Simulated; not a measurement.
SiH3F: several calculations on one system

## 1. Relaxation

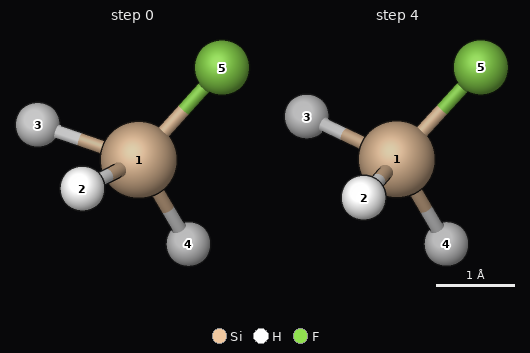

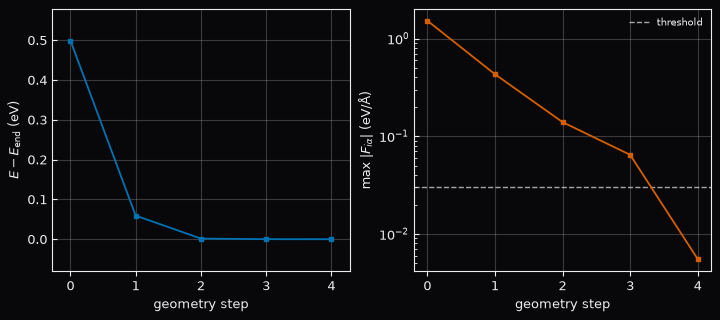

First and last geometry of a relaxation of SiH$_{3}$F, with the history of the run. A ball-and-stick model, seen from a free direction.

The run was meant to prepare an end point of a later path (reaction) calculation, from a guessed geometry; whether the relaxed structure still is that end point isn't judged here.

These are results of RKS PBE0-D4/def2-SVP, not measurements.

Input
```yaml
crystal:
  periodic: [false, false, false]
  atoms:
    - { symbol: Si, position_ang: [0.168812, 0.018843, 0.119604] }
    - { symbol: H, position_ang: [0.500608, -0.011464, 1.531365] }
    - { symbol: H, position_ang: [1.61042, -0.011551, -0.038238] }
    - { symbol: H, position_ang: [-0.549488, 1.2124, -0.388481] }
    - { symbol: F, position_ang: [-0.584852, -1.314227, -0.41365] }
basis:
  gaussian: { orbitals: def2-SVP }
hamiltonian:
  xc: pbe0
  dispersion: d4
relax:
  f_tol: 0.03
  max_steps: 50
```

Launched with:
```bash
dft run input.yaml --threads 1 --pin off --max-ram 2048MiB --backend cpu --events-out ev --progress --plain --runs-dir out
```

### What do the curves and the structures tell?

It converged. The energy falls by 0.499 eV in 4 geometry steps. The largest force component goes from 1.5 to 0.0055 eV/Å. The largest moves after the best rigid fit, 0.30 Å, are those of H2 and H3. Largest moves by element: H 0.30 Å, Si 0.10 Å, F 0.08 Å. Near-neighbour distances that change, for instance: Si1–H2 1.451 → 1.489 Å, Si1–H4 1.483 → 1.489 Å. Among the angles between lasting bonds that change: H2–Si1–H3 83.0° → 110.4°, H2–Si1–H4 117.5° → 110.4°, H2–Si1–F5 114.2° → 108.6°.

## 2. Relaxation

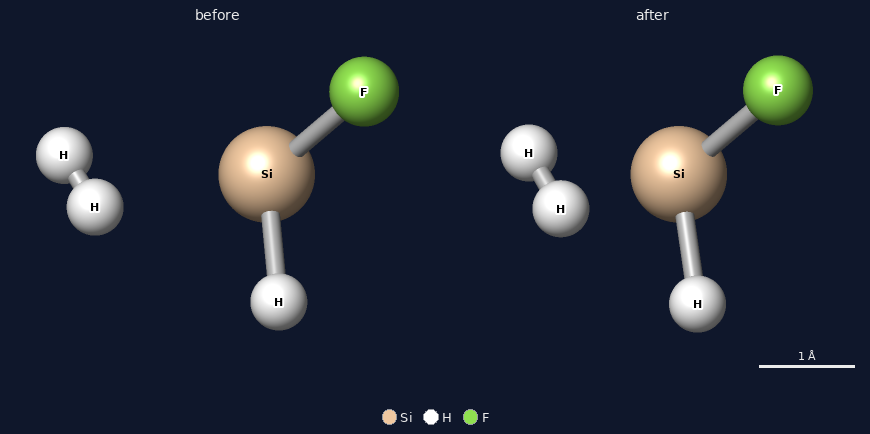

The structure of SiH3F before (left) and after (right) a relaxation, at one scale.

A ball-and-stick model, seen at a tilt.

The run was meant to prepare an end point of a later path (reaction) calculation, from a guessed geometry; whether the relaxed structure still is that end point isn't judged here.

Method: RKS PBE0-D4/def2-SVP. Set-up: no spin polarisation; force threshold 0.03 eV/Å; at most 50 steps.

### Describe what moved and what it gained.

Over 5 accepted moves (6 points after the start) the energy falls by 2.39 kcal/mol. The largest force component goes from 1.2 to 0.0076 eV/Å. The line search rejected the trial step at point 3 of the run, counted from 0. The largest move after the best rigid fit is that of an H atom, 0.37 Å. By element the largest moves are H 0.37 Å, Si 0.28 Å, F 0.25 Å. Some distances before and after: H–Si 2.657 → 2.020 Å, H–Si 2.658 → 2.097 Å, H–H 0.721 → 0.790 Å.

Limits of the set-up: the start holds two separate molecules, 2.5 Å apart at their closest, whose relative position is a soft coordinate.

## 3. Path

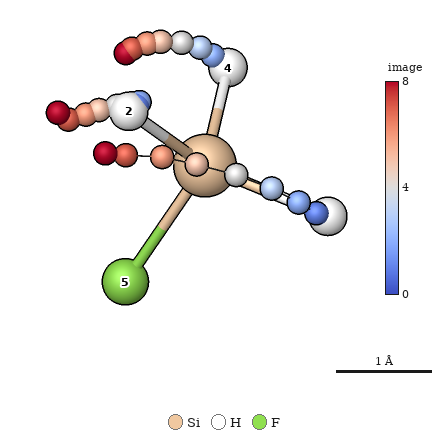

NEB run on SiH₃F. Images are numbered from 0 (start) to 8 (end). The start is drawn whole; smaller spheres mark the moving atoms (H) in the later images, joined by lines and coloured by the number of the image. A ball-and-stick model, seen from a free direction.

The calculation used RKS PBE0-D4/def2-SVP.

The input:
```yaml
crystal:
  periodic: [false, false, false]
  atoms:
    - { symbol: Si, position_ang: [0.248198, 0.011947, 0.175626] }
    - { symbol: H, position_ang: [0.236239, -0.007875, 1.664602] }
    - { symbol: H, position_ang: [1.648076, -0.007853, -0.331852] }
    - { symbol: H, position_ang: [-0.470558, 1.213069, -0.332645] }
    - { symbol: F, position_ang: [-0.516456, -1.315287, -0.36513] }
basis:
  gaussian: { orbitals: def2-SVP }
hamiltonian:
  xc: pbe0
  dispersion: d4
neb:
  order_check: false
  images: 7
  f_tol: 0.03
  max_iterations: 60
  final_atoms:
    - { symbol: Si, position_ang: [0.14019604, 0.02287114, -0.79379485] }
    - { symbol: H, position_ang: [0.87014624, 0.25192932, 1.15836888] }
    - { symbol: H, position_ang: [1.45121669, -0.08146473, 0.7397505] }
    - { symbol: H, position_ang: [-0.62550947, 1.03243701, 0.09149503] }
    - { symbol: F, position_ang: [-0.69055049, -1.33177175, -0.38521856] }
  initial_path:
    images:
      - { positions_ang: [[0.248198, 0.011947, 0.175626], [0.236239, -0.007875, 1.664602], [1.648076, -0.007853, -0.331852], [-0.470558, 1.213069, -0.332645], [-0.516456, -1.315287, -0.36513]] }
      - { positions_ang: [[0.18613168, 0.00871809, 0.13171231], [0.42702815, -0.00478479, 1.57977965], [1.63171992, -0.00476652, -0.12369362], [-0.52570625, 1.2066811, -0.37162305], [-0.5736745, -1.31184689, -0.40557429]] }
      - { positions_ang: [[0.12406536, 0.00548919, 0.08779861], [0.6178173, -0.00169457, 1.49495729], [1.61536384, -0.00168004, 0.08446476], [-0.5808545, 1.20029319, -0.41060109], [-0.63089299, -1.30840677, -0.44601857]] }
      - { positions_ang: [[0.06199903, 0.00226028, 0.04388492], [0.80860645, 0.00139564, 1.41013494], [1.59900776, 0.00140644, 0.29262314], [-0.63600275, 1.19390529, -0.44957914], [-0.68811149, -1.30496666, -0.48646286]] }
      - { positions_ang: [[-6.729e-05, -0.00096862, -2.877e-05], [0.99939559, 0.00448585, 1.32531258], [1.58265168, 0.00449293, 0.50078152], [-0.69115099, 1.18751739, -0.48855719], [-0.74532999, -1.30152654, -0.52690714]] }
      - { positions_ang: [[0.03499854, 0.00499132, -0.19847029], [0.96708326, 0.06634672, 1.28357666], [1.54979293, -0.01699649, 0.56052376], [-0.67474061, 1.14874729, -0.34354413], [-0.73163512, -1.30908784, -0.491485]] }
      - { positions_ang: [[0.07006437, 0.01095126, -0.39691181], [0.93477092, 0.12820759, 1.24184073], [1.51693418, -0.0384859, 0.62026601], [-0.65833023, 1.1099772, -0.19853108], [-0.71794024, -1.31664915, -0.45606285]] }
      - { positions_ang: [[0.1051302, 0.0169112, -0.59535333], [0.90245858, 0.19006846, 1.20010481], [1.48407544, -0.05997532, 0.68000825], [-0.64191985, 1.0712071, -0.05351802], [-0.70424537, -1.32421045, -0.42064071]] }
      - { positions_ang: [[0.14019604, 0.02287114, -0.79379485], [0.87014624, 0.25192932, 1.15836888], [1.45121669, -0.08146473, 0.7397505], [-0.62550947, 1.03243701, 0.09149503], [-0.69055049, -1.33177175, -0.38521856]] }
```

Command:
```bash
dft run input.yaml --threads 1 --pin off --max-ram 2048MiB --backend cpu --events-out ev --progress --plain --runs-dir out
```

### What moves, how far, and at what cost in energy?

Breaking: 2 H–Si (1.49 → 2.02–2.10 Å). Forming: H–H (2.45 → 0.79 Å). Forward barrier 65.7 kcal/mol, backward barrier 14.0 kcal/mol, with image 5 at the top; the reaction energy is +51.7 kcal/mol. The band converged in 9 iterations. The largest component of the band force went from 6.4 to 0.014 eV/Å. The climbing image converged on the top of the path. Its vibrational analysis gives one imaginary mode (1184i cm⁻¹), as a transition state must have.

Wall times: PBE0-D4/def2-SVP relaxation (2 runs, 5 atoms), 2.1 to 2.9 s each; PBE0-D4/def2-SVP vibrational analysis, 7.4 s; PBE0-D4/def2-SVP path search (5 atoms), 23 s. They ran on one thread of AMD EPYC 9R45 (Zen 5). The times give a sense of scale, and aren't a controlled comparison. The hosts were shared, and the program was a development build.
